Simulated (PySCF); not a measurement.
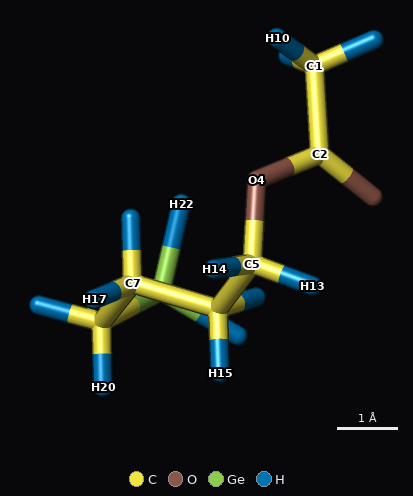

**Figure 1.** The structure as given in the input (stick view, seen at a tilt; atoms are numbered from 1 in the order of the input). Sticks mark near contacts. Bond lengths as drawn: C–C 1.51 to 1.53 Å, C–Ge 1.98 Å, C–H 1.09 to 1.10 Å, C–O 1.20 to 1.43 Å and Ge–H 1.49 to 1.50 Å.

## NMR shielding calculation of C₆H₁₄GeO₂

- system: C₆H₁₄GeO₂, SMILES CC(=O)OCCC[CH2][GeH3]
- method: GIAO PBE0/6-31G* NMR shielding, non-relativistic, gas phase (PySCF 2.14.0)

The geometry comes from this level: GFN2-xTB. Figures and captions count atoms from 1; the log counts them from 0 in places.

## What the program printed
```
coarse grid: 83464 points
cycle   1  E = -2463.3395515122  dE =  4.929e-01  |g| = 9.667e-01  |ddm| = 4.248e+00
cycle   2  E = -2463.0384468637  dE =  3.011e-01  |g| = 1.588e+00  |ddm| = 1.900e+00
cycle   3  E = -2463.5005399897  dE = -4.621e-01  |g| = 2.986e-01  |ddm| = 1.351e+00
cycle   4  E = -2463.5172674863  dE = -1.673e-02  |g| = 7.511e-02  |ddm| = 2.765e-01
cycle   5  E = -2463.5181813197  dE = -9.138e-04  |g| = 2.704e-02  |ddm| = 6.436e-02
cycle   6  E = -2463.5183253817  dE = -1.441e-04  |g| = 4.643e-03  |ddm| = 2.128e-02
cycle   7  E = -2463.5183293910  dE = -4.009e-06  |g| = 1.459e-03  |ddm| = 4.980e-03
final grid: 177912 points
cycle   8  E = -2463.5182580705  dE =  3.076e-07  |g| = 2.021e-03  |ddm| = 3.588e-03
cycle   9  E = -2463.5182566939  dE =  1.377e-06  |g| = 3.330e-03  |ddm| = 4.271e-03
cycle  10  E = -2463.5182588904  dE = -2.196e-06  |g| = 4.964e-04  |ddm| = 2.688e-03
cycle  11  E = -2463.5182589421  dE = -5.170e-08  |g| = 5.213e-05  |ddm| = 4.235e-04
cycle  12  E = -2463.5182589427  dE = -6.034e-10  |g| = 8.006e-06  |ddm| = 4.606e-05
```

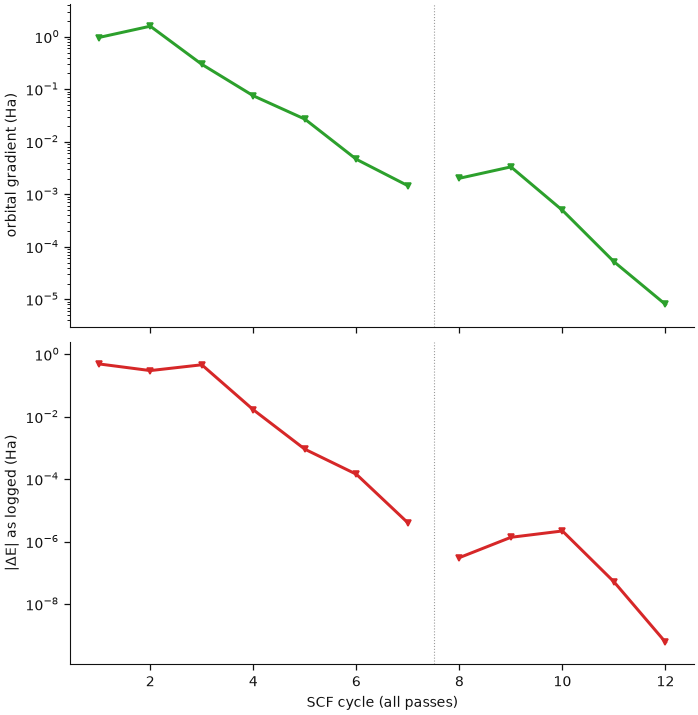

**Figure 2.** Convergence of the self-consistent field: orbital gradient and size of the energy change against the SCF cycle. The dotted line marks the change from a coarse to the final integration grid. The first 7 cycles use a coarse grid, the final grid takes over at cycle 8, and the field converges after 12 cycles in all.

```
converged SCF energy = -2463.5182589427

GIAO shielding tensors (ppm)
atom      isotropic    diamagn.    paramagn.     s11        s22        s33       span
  0 C      174.780     253.052     -78.273    154.942    168.101    201.296     46.354
  1 C       35.961     245.284    -209.324    -54.377     70.294     91.964    146.341
  2 O      -56.829     401.630    -458.459   -326.375   -177.336    333.223    659.598
  3 O      148.390     400.293    -251.903    -17.646    225.890    236.926    254.572
  4 C      133.565     244.265    -110.700     99.511    136.220    164.963     65.452
  5 C      163.986     249.297     -85.311    148.265    164.686    179.008     30.744
  6 C      169.736     247.497     -77.762    156.909    169.501    182.797     25.889
  7 C      183.198     241.262     -58.064    172.579    178.866    198.148     25.569
  8 Ge    1716.404    2760.067   -1043.663   1636.743   1696.831   1815.638    178.895
  9 H       30.543      29.786       0.756     26.297     30.697     34.634      8.337
 10 H       30.277      30.926      -0.649     26.968     29.850     34.014      7.046
 11 H       30.599      27.582       3.017     26.756     28.864     36.177      9.421
 12 H       27.424      30.360      -2.936     23.046     27.448     31.777      8.731
 13 H       28.861      30.863      -2.002     24.030     28.701     33.853      9.823
 14 H       31.189      32.935      -1.746     26.504     30.859     36.204      9.700
 15 H       30.247      35.212      -4.965     24.516     31.706     34.518     10.002
 16 H       30.632      32.308      -1.676     25.108     30.077     36.712     11.604
 17 H       30.428      33.681      -3.253     25.873     30.678     34.733      8.859
 18 H       31.167      28.854       2.313     24.774     29.780     38.947     14.173
 19 H       31.476      29.306       2.170     26.548     29.856     38.024     11.475
 20 H       28.786      28.951      -0.165     21.828     22.994     41.535     19.707
 21 H       29.040      31.773      -2.733     22.025     25.079     40.017     17.992
 22 H       28.682      30.788      -2.106     21.816     24.369     39.860     18.043
```

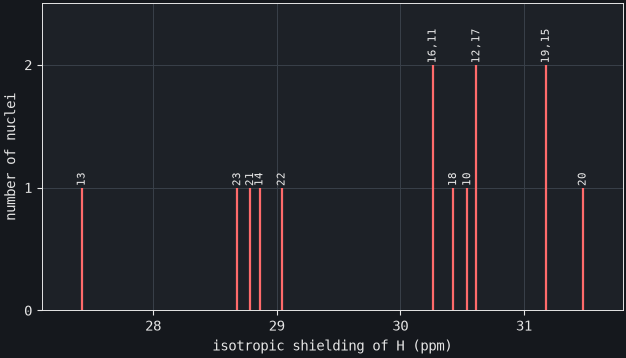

**Figure 3.** Isotropic shieldings of the hydrogen nuclei in this fixed geometry, labelled by atom number; shielding grows to the right, so chemical shift grows to the left. The least shielded is H13 (27.4 ppm), the most shielded H20 (31.5 ppm).

This output came from the following input.

## Input
```
{"job": {"xc": "PBE0", "basis": "6-31G*", "kind": "nmr", "pop": false}, "charge": 0, "multiplicity": 1}
C      2.967643     1.530618     0.556157
C      2.239556     0.705050    -0.472017
O      1.986392     1.059782    -1.592224
O      1.903342    -0.489576     0.029316
C      1.157785    -1.362586    -0.818772
C     -0.328085    -1.017027    -0.808192
C     -0.945044    -1.184235     0.575722
C     -2.388788    -0.698520     0.618282
Ge    -2.588073     1.235601     0.252668
H      3.421432     0.887223     1.303186
H      2.248864     2.187914     1.042424
H      3.716916     2.145608     0.066416
H      1.553663    -1.288832    -1.837115
H      1.332161    -2.364714    -0.420989
H     -0.840620    -1.657013    -1.528626
H     -0.441463     0.021153    -1.134462
H     -0.900355    -2.238280     0.866358
H     -0.350969    -0.618240     1.298174
H     -2.805070    -0.902220     1.607474
H     -2.990087    -1.262846    -0.097598
H     -3.895040     1.741764     0.777994
H     -1.507604     2.020240     0.927573
H     -2.551308     1.576121    -1.201672
```

The first line tells a small driver script what to run in PySCF; the rest is the geometry in Å.

Command:
```bash
OMP_NUM_THREADS=1 python <driver script> task.json out
```

## Key numbers

| quantity | value |
| --- | --- |
| outcome | converged |
| total energy | −2463.518259 hartree |
| HOMO | −7.62 eV |
| LUMO | 0.74 eV |
| dipole moment | 2.27 D |
| isotropic shielding, C | 36.0 to 183.2 ppm |
| isotropic shielding, O | −56.8 to 148.4 ppm |
| isotropic shielding, Ge | 1716.4 ppm |
| isotropic shielding, H | 27.4 to 31.5 ppm |
| hardware | 1 CPU thread, shared host |
| wall time | 34 s |
| peak memory | 0.81 GiB |

## Notes

Spin–orbit coupling is left out, which matters for the heavy atoms.

Hardware used: one thread of Arm Neoverse V1. The machine was shared with other jobs.
